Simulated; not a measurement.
# Twisted graphene monolayer on bilayer, 21.79° (42 atoms): cost and accuracy of settings, part 2 of 3

One fixed geometry of twisted graphene monolayer on bilayer, 21.79° (42 atoms) is solved on a ladder of settings.

Kohn-Sham DFT, PBE+D4, PAW (set soft_2), plane waves.

The cell: 42 C. The cell is under 6 Å thick along two periodic directions. Beside vacuum, support functions can miss their usual error bounds without a warning.

So far. Step 4 (Functional BLYP+D4): Forces differ from the reference by 14 meV/Å r.m.s. Step 5 (Cutoff 500 eV): Forces differ from the reference by 0.098 meV/Å r.m.s.; the energy by -2.7 meV/atom.

## Step 6: Support functions medium

With localised support functions most steps grow linearly with size, though the diagonalisation grows faster unless the density matrix is cut; this run measures error and cost at this size. The level medium gives here a grid of 30×30×96 points and a radius of 3.48 Å.

This step: Kohn-Sham DFT, PBE+D4, PAW (set soft_2), localised support functions (medium).

input.yaml

```yaml
crystal:
  lattice:
    - [6.5085, 0.0, 0.0]
    - [-3.25425, 5.63653, 0.0]
    - [0.0, 0.0, 20.69]
  atoms:
    [... the 42 atom lines of step 2 ...]
kpoints:
  mp_grid: { grid: [3, 3, 1] }
hamiltonian:
  xc: pbe
  dispersion: d4
scf:
  occupations: { method: fermi_dirac, width: 0.025 }
  eigensolver: { kind: { support_functions: { accuracy: medium } } }
  mixing: { beta: 0.4 }
  max_iter: 150
output:
  forces: true
  eigenvalues: true
```

The run is started by

```
> dft run input.yaml --threads 4 --pin off --max-ram 8192MiB --backend cpu --events-out ev --progress --plain --runs-dir out
```

Numbers of over 12 decimals in the logs are rounded to 6 here.

Log:

```text
Warning: scf.eigensolver.kind.support_functions: disabling space-group detection — the functions' gradient is summed over unrotated k-points, so no spatial operation reduces the k-mesh or symmetrises the density; time reversal is kept, so that k and −k are solved as one point where they differ and the mesh holds both, and exact exchange and, on two spinor components, a DFT+U term hold to it where the run has them: [...]
settings of this run that can trade accuracy for cost: scf.eigensolver.kind.support_functions [...]
[...]
Crystal: 42 atoms, lattice volume = 759.020 Å³
Basis set: ecut = 420 eV, 14793 PW (Γ), exchange–correlation on 90×90×288 points (8 copies of the dense FFT grid, shifted against one another)
Bands: 101, of which v1, the nominal top of the filled ones, is band 84 counted from 1 (83 counted from 0)
Symmetry: 1 space group operations
k-points: 5 of 9 (time reversal used)
[...]
Eigensolver: Support functions (medium, 30×30×96 points, laid for a spacing of at most 0.228497 Å, radius 3.476600 Å, 21 sites without an atom, 1 species' potentials softened for the grid, 1 wholly corrected for its errors in the mean over positions, 1 with the egg-box correction, energy correction by stochastic trace)
[...]
SCF iter   1: F=—  HF=-10554.448848 eV  |F-HF|=—  |Δ(HF+E_count)|=         —  Δρ=7.49e-2  dr2=4.12e1  ethr=1.00e-1
[...]
SCF iter  11: F=—  HF=-10545.292577 eV  |F-HF|=—  |Δ(HF+E_count)|=   3.21e-4  Δρ=8.91e-6  dr2=1.17e-6  ethr=2.24e-9  κ⁻¹=4.8e-8(r=7)
SCF iter  12: F=-10545.292579 eV  HF=-10545.292575 eV  |F-HF|=4.40e-6  |Δ(HF+E_count)|=   2.16e-6  Δρ=6.58e-6  dr2=4.48e-7  ethr=6.95e-10
SCF 1 converged in 12 iterations: F = -10545.295387 eV  dr2 = 4.48e-7
[...]
SCF converged after 12 iterations
Stability not checked: this state was not tested for a lower state beside it, because the mixer in use, unlike msr1, does not test its closes by its own steps (another_mixer; see scf.mixing.algorithm and scf.lower_state_search)
Free energy (F): -10545.295387 eV
[...]
Internal energy: -10545.264601 eV  (E = F + TS)
E sigma→0 (E₀):  -10545.279994 eV
Entropy (-TS):   -0.030786 eV (-0.733 meV/atom)
Fermi energy:    1.227540 eV
[...]
Σ components = -10545.295387   (vs F -10545.295387, Δ=0.00e0)
--- Forces (eV/Å), atoms counted from 1 ---
  atom   1  C     -0.00100768    -0.00120916    -0.01963194
  atom   2  C     -0.00100114    -0.00056530     0.05541958
  atom   3  C      0.00191226    -0.00141139    -0.01931464
  atom   4  C      0.00138121     0.00105081     0.05460952
[...]
atom  42  C      0.02067671    -0.00202810     0.00130537
  max |Σ_I F_I| component: 1.51e-3 eV/Å
--- Band table (eV; the first three rows and the last of 5) ---
[...]
```

Elapsed: 35 s, on 4 threads of Intel Xeon 6975P-C (Granite Rapids), shared host; peak memory 1.7 GiB.

The program notes that the band table was not solved further than the SCF left it and it switched symmetry off.

Keys that differ from the reference: support_functions.accuracy = "medium", scf.max_iter = 150 and scf.mixing.beta = 0.4.

Forces differ from the reference by 0.69 meV/Å r.m.s.; the energy by -3.8 meV/atom. It took 35 s and 12 cycles; the reference's time can't be set against it, since the two runs asked for unlike analyses.

## Step 7: Dispersion D3(BJ)+ATM

One dispersion term is swapped for another; the reference holds D4. Such a term doesn't depend on the density, so the levels stay.

This step: Kohn-Sham DFT, PBE+D3(BJ) with three-body term, PAW (set soft_2), plane waves.

input.yaml, the sections that differ from step 6:

```yaml
hamiltonian:
  xc: pbe
  dispersion: d3bjatm
scf:
  occupations: { method: fermi_dirac, width: 0.025 }
output:
  forces: true
  populations: true
  dos:
    method: { smearing: { sigma: 0.15 } }
    de: 0.1
    projected:
      site_lists:
        C: [C]
        layer_1: [0, 1, 2, 3, 4, 5, 6, 7, 8, 9, 10, 11, 12, 13]
        layer_2: [14, 15, 16, 17, 18, 19, 20, 21, 22, 23, 24, 25, 26, 27]
        layer_3: [28, 29, 30, 31, 32, 33, 34, 35, 36, 37, 38, 39, 40, 41]
  eigenvalues: true
# crystal, kpoints: as in step 6
```

Log:

```text
[...]
Crystal: 42 atoms, lattice volume = 759.020 Å³
Basis set: ecut = 420 eV, 14793 PW (Γ), exchange–correlation on 90×90×288 points (8 copies of the dense FFT grid, shifted against one another)
Bands: 126, of which v1, the nominal top of the filled ones, is band 84 counted from 1 (83 counted from 0)
Symmetry: 3 space group operations
[...]
k-points: 3 of 9 (time reversal used)
[...]
SCF iter   1: F=—  HF=-10544.083812 eV  |F-HF|=—  |Δ(HF+E_count)|=         —  Δρ=2.63e-3  dr2=1.13e-1  ethr=1.77e-3  ⟨swp⟩=12.0  Hψ=2583  notcnv=0  defer=59
[...]
SCF iter   9: F=—  HF=-10544.085116 eV  |F-HF|=—  |Δ(HF+E_count)|=   7.74e-7  Δρ=4.33e-6  dr2=2.97e-7  ethr=6.23e-10  ⟨swp⟩=2.3  Hψ=399  notcnv=0  defer=97
SCF iter  10: F=-10544.085117 eV  HF=-10544.085117 eV  |F-HF|=1.60e-7  |Δ(HF+E_count)|=   3.67e-7  Δρ=1.82e-6  dr2=4.31e-8  ethr=5.95e-11  ⟨swp⟩=24.3  Hψ=2999  notcnv=0
SCF 1 converged in 10 iterations: F = -10544.085117 eV  dr2 = 4.31e-8
[...]
SCF converged after 10 iterations
Free energy (F): -10544.085117 eV
[...]
Internal energy: -10544.054330 eV  (E = F + TS)
E sigma→0 (E₀):  -10544.069724 eV
Entropy (-TS):   -0.030787 eV (-0.733 meV/atom)
Fermi energy:    1.227848 eV
[...]
Σ components = -10544.085117   (vs F -10544.085117, Δ=0.00e0)
--- Forces (eV/Å), atoms counted from 1 ---
  atom   1  C     -0.00097297    -0.00081445    -0.03038858
  atom   2  C     -0.00130004    -0.00075950     0.04479478
  atom   3  C      0.00000000     0.00000000    -0.02996673
  atom   4  C      0.00165094     0.00015152     0.04397062
[...]
atom  42  C      0.02032298    -0.00271348     0.01147795
  max |Σ_I F_I| component: 2.54e-5 eV/Å
--- Band table (eV) ---
[...]
--- Löwdin populations: 42 sites ---
  site symbol       q [e]
     0      C      3.9614
     1      C      3.9594
     2      C      3.9614
[...]
41      C      3.9602
  spilling = 0.009394 (of n_electrons = 168.000000)
```

It took 6.5 s on 4 threads; peak memory 1.5 GiB; 24 s of CPU time.

Forces differ from the reference by 5.1 meV/Å r.m.s.

## Step 8: Cutoff 250 eV

The basis is cut, and this run measures the price in accuracy. It goes from 420 to 250 eV.

This step: Kohn-Sham DFT, PBE+D4, PAW (set soft_2), plane waves.

Changes to input.yaml since step 7:

```diff
@@ -11,3 +11,3 @@
   xc: pbe
-  dispersion: d3bjatm
+  dispersion: d4
 scf:
@@ -16,5 +16,5 @@
   forces: true
-  populations: true
+  populations: intrinsic
   dos:
-    method: { smearing: { sigma: 0.15 } }
+    method: { smearing: { sigma: 0.08 } }
     de: 0.1
@@ -27 +27,3 @@
   eigenvalues: true
+basis:
+  ecutwfc: "250 eV"
```

Log:

```text
[...]
Warning: basis.ecutwfc = 250 eV is below the records' recommended 420 eV, and the density's cutoff is lower with it unless basis.ecutrho_ratio is high enough to keep the records' density cutoff: compare with a run at a higher cutoff
[...]
Crystal: 42 atoms, lattice volume = 759.020 Å³
Basis set: ecut = 250 eV, 6899 PW (Γ), exchange–correlation on 72×72×216 points (8 copies of the dense FFT grid, shifted against one another)
Bands: 126, of which v1, the nominal top of the filled ones, is band 84 counted from 1 (83 counted from 0)
Symmetry: 3 space group operations
[...]
k-points: 3 of 9 (time reversal used)
[...]
SCF iter   1: F=—  HF=-10523.404471 eV  |F-HF|=—  |Δ(HF+E_count)|=         —  Δρ=1.70e-2  dr2=6.00e-1  ethr=1.77e-3  ⟨swp⟩=11.3  Hψ=2515  notcnv=0  defer=65
[...]
SCF iter  11: F=-10523.510891 eV  HF=-10523.510891 eV  |F-HF|=1.69e-7  |Δ(HF+E_count)|=   8.26e-7  Δρ=1.90e-6  dr2=8.44e-8  ethr=5.95e-11  ⟨swp⟩=7.0  Hψ=1502  notcnv=0
SCF 1 converged in 11 iterations: F = -10523.510891 eV  dr2 = 8.44e-8
[...]
SCF converged after 11 iterations
Free energy (F): -10523.510891 eV
[...]
Internal energy: -10523.480176 eV  (E = F + TS)
E sigma→0 (E₀):  -10523.495533 eV
Entropy (-TS):   -0.030715 eV (-0.731 meV/atom)
Fermi energy:    1.261469 eV
[...]
--- Forces (eV/Å), atoms counted from 1 ---
  atom   1  C     -0.00054751    -0.00098282     0.00186342
  atom   2  C     -0.00137207    -0.00005353     0.05635443
  atom   3  C      0.00000000     0.00000000     0.00329935
  atom   4  C      0.00189466     0.00004812     0.05586831
  atom   5  C      0.00126072    -0.00110029     0.00147205
  atom   6  C     -0.00098901     0.00161677     0.05586831
  atom   7  C     -0.00158324    -0.00054167     0.00147205
  atom   8  C     -0.00000000    -0.00000000     0.05727121
  atom   9  C      0.00112490     0.00001726     0.00186342
  atom  10  C      0.00063968     0.00121502     0.05635443
  atom  11  C      0.00032252     0.00164196     0.00147205
  atom  12  C      0.00073240    -0.00116148     0.05635443
  atom  13  C     -0.00057739     0.00096556     0.00186342
  atom  14  C     -0.00090566    -0.00166489     0.05586831
[...]
atom  41  C     -0.00850857     0.00010432     0.00013898
  atom  42  C      0.01908400    -0.00356801     0.00143416
  max |Σ_I F_I| component: 1.46e-4 eV/Å
--- Band table (eV) ---
[...]
--- intrinsic populations: 42 sites ---
  site symbol       q [e]
     0      C      4.0003
     1      C      3.9984
     2      C      4.0003
[...]
41      C      3.9993
  spilling = 0.000000 (of n_electrons = 168.000000)
```

It took 3.6 s on 4 threads; peak memory 0.89 GiB; 13 s of CPU time.

The program notes that the cutoff lies under the one recommended for these potentials.

Forces differ from the reference by 7.3 meV/Å r.m.s.; the energy by +515 meV/atom. The setting is coarser than the default on purpose.

## Step 9: What each setting buys

Each row is set against the plane-wave reference (Kohn-Sham DFT, PBE+D4, PAW (set soft_2), plane waves; r.m.s. force component 0.0217 eV/Å). Energies are set beside the reference only for runs with its functional, potentials and electron count. Times are for 4 threads of Intel Xeon 6975P-C (Granite Rapids), shared host. The reference's time includes the DOS, ELF and grids, which some other runs skip.

```
                        run  Δ force, r.m.s. (meV/Å)  Δ energy (meV/atom)  cycles   time  host memory (GiB)
                  reference                        -                    -      10  6.7 s                1.5
own harder PAW set (820 eV)                    0.125                    -      15   22 s                3.4
         functional BLYP+D4                     13.6                    -      11  6.9 s                1.5
              cutoff 500 eV                    0.098                -2.70      10  8.6 s                1.8
   support functions medium                    0.687                -3.76      12   35 s                1.7
      dispersion D3(BJ)+ATM                     5.13                    -      10  6.5 s                1.5
              cutoff 250 eV                     7.34                  515      11  3.6 s               0.89
```

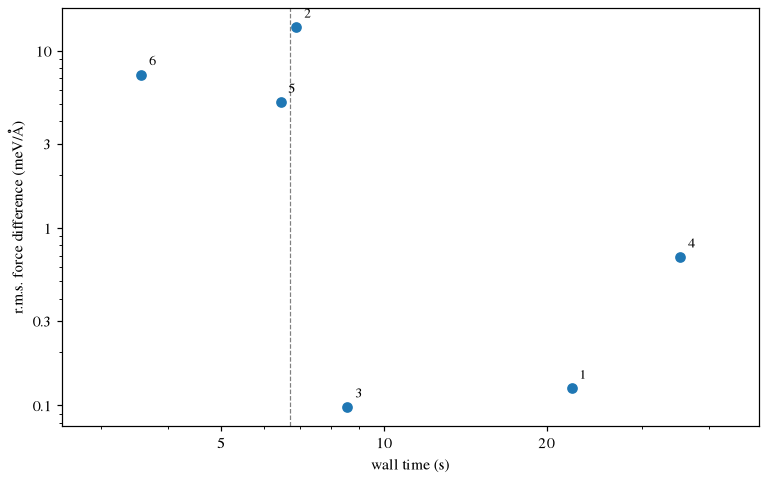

Force difference from the reference against wall time; the dashed line marks the reference's time. Points: 1 own harder PAW set (820 eV); 2 functional BLYP+D4; 3 cutoff 500 eV; 4 support functions medium; 5 dispersion D3(BJ)+ATM; 6 cutoff 250 eV.

## Step 10: The reference in detail

The comparisons rest on this run, so its electronic structure is set out here.

Length of the force by element:

```
element  coordination  atoms  mean length of the force (eV/Å)  spread   least    most
      C           all     42                           0.0317  0.0201  0.0023  0.0685
```

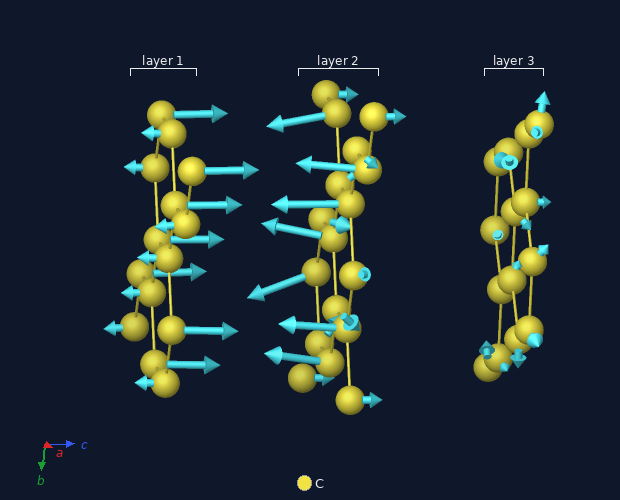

Forces as arrows; the longest in the cell is 0.0685 eV/Å. Bonds to atoms that aren't drawn are left out. Some periodic images of atoms are drawn too.

Intrinsic-atomic-orbital charges by element:

```
element  coordination  atoms  mean charge (e)  spread    least    most
      C           all     42                0  0.0012  -0.0029  0.0016
```

By region:

```csv
region,atoms,mean length of the force (eV/Å),net charge (e)
layer 1,14,0.038,0.01
layer 2,14,0.042,-0.01
layer 3,14,0.015,0
```

Density of states as counts of states in windows of 1 eV (from the Fermi level), total and the larger projections:

```
from (eV)  to (eV)  total   C p  layer 2  layer 1  layer 3  C s
      -18      -17    4.0   1.4      1.4      1.4      1.2  2.5
      -17      -16    9.1   3.6      3.1      2.9      3.1  5.4
      -16      -15    4.4   2.0      1.4      1.5      1.4  2.4
      -15      -14    8.5   3.9      2.8      2.8      2.8  4.5
      -14      -13    3.1   1.4      1.1      1.0      1.0  1.7
      -13      -12   11.1   7.2      3.6      3.7      3.6  3.8
      -12      -11    5.2   3.5      1.6      1.8      1.7  1.7
      -11      -10    7.0   5.2      2.3      2.3      2.3  1.7
      -10       -9    9.4   7.6      3.1      3.1      3.1  1.7
       -9       -8    7.5   6.3      2.6      2.4      2.5  1.2
       -8       -7   12.8  11.6      3.8      4.5      4.3  1.0
       -7       -6   19.8  18.6      6.9      6.3      6.4  1.0
       -6       -5   14.6  14.4      5.3      4.6      4.6  0.1
       -5       -4   13.7  13.3      4.2      4.7      4.7  0.3
       -4       -3   10.3  10.3      3.7      3.4      3.3  0.0
       -3       -2    9.9   9.9      2.9      3.3      3.7  0.0
       -2       -1    4.7   4.7      1.7      1.6      1.4  0.0
       -1        0    1.4   1.4      0.5      0.4      0.5  0.0
        0        1    1.3   1.3      0.4      0.4      0.4  0.0
        1        2    5.1   4.9      1.6      1.9      1.4  0.0
        2        3   10.9  10.5      3.5      3.2      3.8  0.0
        3        4    3.2   1.8      0.6      0.6      0.6  0.0
        4        5    7.5   4.5      1.4      1.5      1.6  0.0
```

Between -20 and -18 eV lie 11 more states.

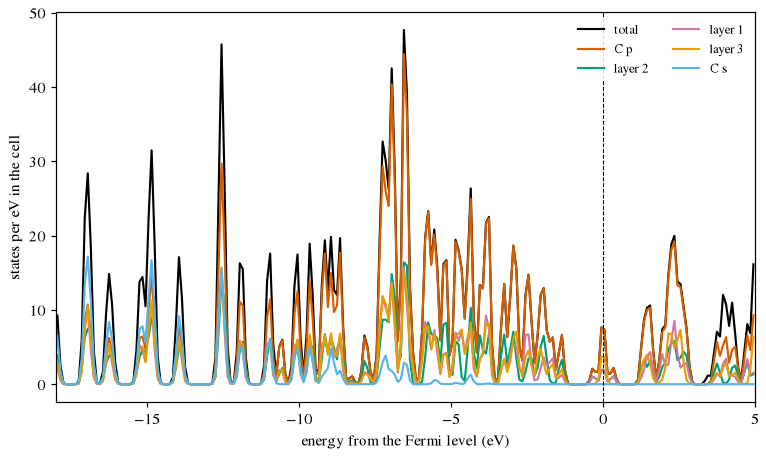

Total and projected density of states, with the broadening of the input.

The levels nearest the highest filled one (over half full), pooled over k-points and spins:

```csv
level less the highest filled one (eV),occupation
-1.99,2
-1.90,2
-1.68,2
-1.37,2
-0.310,2
0,1.05
0.003,0.991
0.003,0.991
0.0041,0.968
0.331,0
1.33,0
1.47,0
```

Planar average of the electrostatic potential energy along the normal, with the Fermi level as zero, after a running mean with a triangular window 4 Å wide at its base:

```csv
height (Å),potential energy (eV)
0.0,4.27
0.9,4.26
1.6,4.26
2.4,4.26
3.3,4.25
4.2,4.11
4.9,2.70
5.7,-2.51
6.6,-7.89
7.3,-7.87
8.2,-3.67
9.1,-3.50
9.9,-7.62
10.6,-8.13
11.5,-3.87
12.4,-3.28
13.2,-7.25
13.9,-8.36
14.8,-3.38
15.7,2.12
16.4,4.05
17.2,4.26
18.1,4.27
19.0,4.27
19.7,4.27
20.5,4.27
```

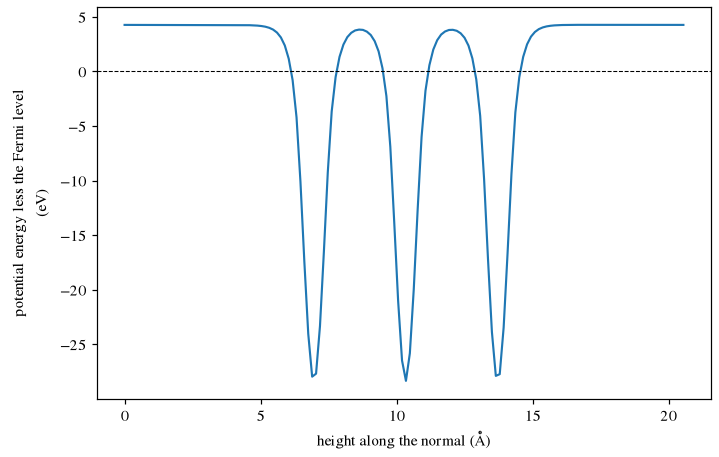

Planar average of the electrostatic potential energy; the dashed line is the Fermi level.

(Continued in part 3 of 3.)

[Logs are printed without paths, hosts, clocks, repeated set-up lines and the standing remarks that a program may print on its own settings, such as how far it seeks lower states.]

[Hosts, paths, dates, database ids (printed as entryN), source tags and the programs' standing remarks are cut or masked in the printed files.]
